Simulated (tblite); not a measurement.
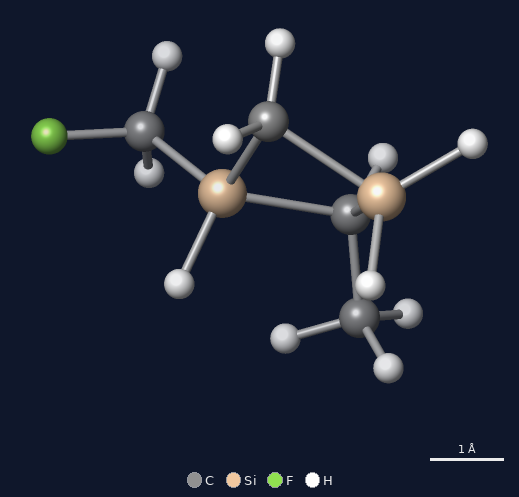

This is the input geometry for a relaxation of C$_{4}$H$_{11}$FSi$_{2}$. Style: ball-and-stick. Shown from a free direction.

Method: GFN2-xTB geometry optimisation, gas phase in tblite 0.8.0.

```xyz
18

C    -1.0308   -1.8766   -0.3631
C    -0.6662   -0.5345    0.2389
Si   -1.7116    0.9009   -0.3055
C    -0.1135    1.8589   -0.5329
Si    0.6961    0.2103   -0.7825
C     2.4123   -0.0026   -0.1642
F     3.2880    0.4164   -1.1463
H    -1.1831   -2.5676    0.4975
H    -0.1284   -2.2161   -0.9250
H    -1.9303   -1.8231   -1.0049
H    -0.4854   -0.5469    1.3363
H    -2.3483    0.6976   -1.6170
H    -2.6175    1.4456    0.7206
H     0.2010    2.4259    0.3586
H    -0.1235    2.4317   -1.4757
H     0.5674   -0.2271   -2.1628
H     2.5741   -1.0962   -0.0065
H     2.5908    0.5097    0.7933
```

Question: Predict the outcome.

Answer: Over 148 geometry steps the energy falls by 20.3 kcal/mol. H12 moves most after the best rigid fit: 1.20 Å. Largest moves by element: H 1.20 Å, F 0.84 Å, C 0.47 Å, Si 0.44 Å. Near-neighbour distances that change, for instance: Si5–C6 1.837 → 1.918 Å, C2–Si3 1.857 → 1.930 Å, C4–Si5 1.854 → 1.916 Å, Si3–C4 1.877 → 1.921 Å. Bond angles that change, for instance: H14–C4–H15 115.3° → 106.3°, C1–C2–Si5 108.2° → 115.7°, C2–Si5–H16 109.7° → 117.1°. Among other motions, torsion angles change about C1–C2 by about 50°, C4–Si5 by about 30°, C2–Si5 by about 30°. The run took 1.2 s on 1 thread of Arm Neoverse V1 (shared host).

Final geometry:

```xyz
18

C    -1.2825   -1.9075   -0.5798
C    -0.5805   -0.7274    0.0816
Si   -1.5746    0.9266    0.1104
C    -0.1853    1.7008   -0.9672
Si    0.8372    0.0803   -0.9425
C     2.4573    0.2230    0.0743
F     3.3609    1.0354   -0.5837
H    -2.1502   -2.2184    0.0003
H    -0.6124   -2.7614   -0.6689
H    -1.6227   -1.6412   -1.5779
H    -0.2622   -1.0445    1.0771
H    -2.8783    0.8464   -0.5491
H    -1.7241    1.5223    1.4398
H     0.3070    2.5660   -0.5323
H    -0.5130    2.0024   -1.9578
H     1.1592   -0.5328   -2.2343
H     2.9578   -0.7380    0.2124
H     2.2976    0.6744    1.0563
```

After the run, drawn alike:

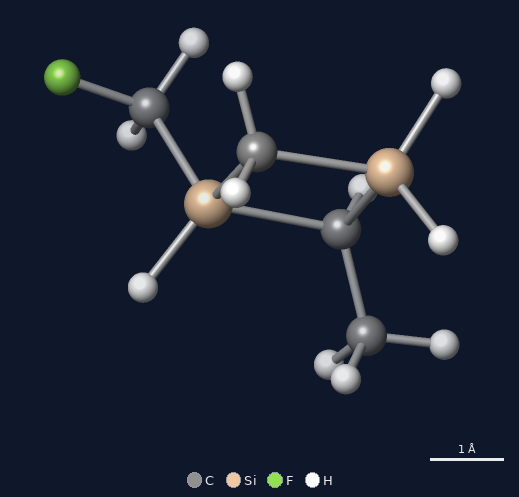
